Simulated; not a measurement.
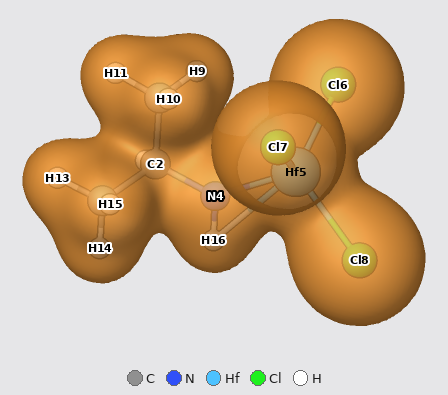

*C3H8Cl3HfN. Isosurface of the electron density at 0.1 e/Å³ (orange), seen across its widest extent.*

Geometry: PBE0-D4/def2-TZVP; core potentials replace the inner electrons of Hf.

Computed with RKS PBE0-D4/def2-TZVPP.

Input file:

```
crystal:
  periodic: [false, false, false]
  atoms:
    - {symbol: C, position_ang: [0.869501, 1.143182, 0.446965]}
    - {symbol: C, position_ang: [0.528461, -0.315060, 0.695394]}
    - {symbol: C, position_ang: [1.572717, -1.240125, 0.091106]}
    - {symbol: N, position_ang: [-0.797206, -0.611797, 0.162770]}
    - {symbol: Hf, position_ang: [-2.140143, 0.461489, -0.843353]}
    - {symbol: Cl, position_ang: [-2.834315, 2.280041, 0.470206]}
    - {symbol: Cl, position_ang: [-1.179919, 1.245631, -2.838017]}
    - {symbol: Cl, position_ang: [-3.893419, -1.027229, -1.256729]}
    - {symbol: H, position_ang: [0.135084, 1.809591, 0.907782]}
    - {symbol: H, position_ang: [0.916342, 1.353915, -0.626641]}
    - {symbol: H, position_ang: [1.845278, 1.386455, 0.870651]}
    - {symbol: H, position_ang: [0.507308, -0.477751, 1.782021]}
    - {symbol: H, position_ang: [2.557540, -1.046862, 0.523500]}
    - {symbol: H, position_ang: [1.325363, -2.288687, 0.275783]}
    - {symbol: H, position_ang: [1.632425, -1.089489, -0.989870]}
    - {symbol: H, position_ang: [-1.045017, -1.583312, 0.328441]}
basis:
  gaussian: {orbitals: def2-TZVPP}
hamiltonian: {xc: pbe0, dispersion: d4}
output: {orbitals: {seedname: orbitals}}
```

Run with:

```sh
dft run in.yaml --threads 5 --pin off --events-out ev --progress --plain --max-ram 66560MiB --backend cuda --devices 0, --max-vram 37GiB
```

### Which contacts does the surface bridge?

At this value the surface is in one piece. It bridges the sampled C–N (1.46 Å), C–C (1.52 Å), Hf–N (1.99 Å) and Hf–Cl (2.34 Å) contacts, where the density stays above the isovalue. On the grid the lowest density along these lines, outside the cores, is 1.8 e/Å³ (C–N, 1.46 Å), 1.7 e/Å³ (C–C, 1.52 Å), 0.91 e/Å³ (Hf–N, 1.99 Å) and 0.61 e/Å³ (Hf–Cl, 2.34 Å).

Run time: the PBE0-D4/def2-TZVPP single point behind this (16 atoms in its input) needed 10 s on one NVIDIA H100 GPU, with 5 threads of AMD EPYC 7R13. The host and GPU were shared with other jobs. The program was a development build.
